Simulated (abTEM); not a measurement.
# Simulated microscope pictures of HgTe along [001]

HgTe (space group F4̄3m, No. 216); a = 6.655 Å. Multislice simulation (abTEM) with 100 keV electrons focused to a probe of 18 mrad half-angle, through 40 Å of crystal along [001], with the atoms at rest. The potential is that of free atoms plus the change by bonding from a PBE density from GPAW (a 450 eV cutoff and 6 × 6 × 6 k-points). The annular bright-field detector collects from 9 to 18 mrad. Columns that are equal by symmetry are averaged. Symbols in the lower left quarter mark the atom columns.

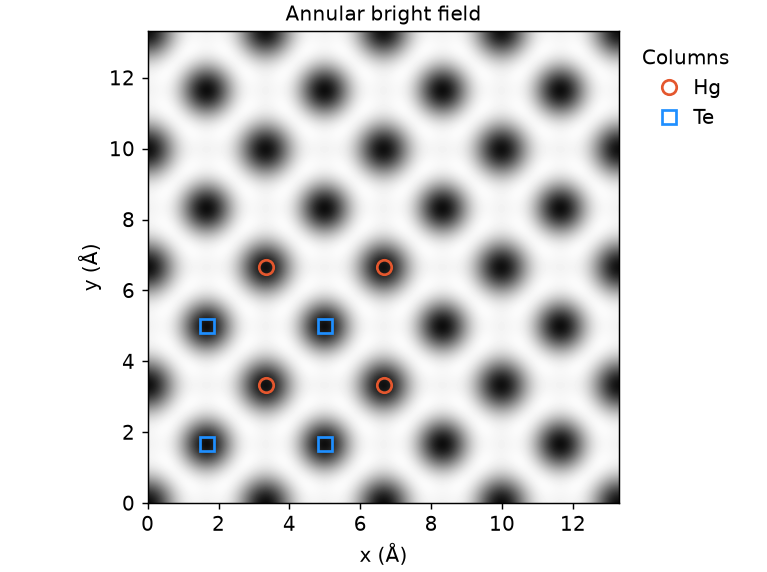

In the annular bright field atoms are dark: the Te column lies about 70 % under the open gap and Hg about 69 %.

Measured cost: 11 s on 1 thread of Intel Xeon at 2.80GHz (Skylake/Cascade Lake), shared host (abTEM, STEM image, HgTe).
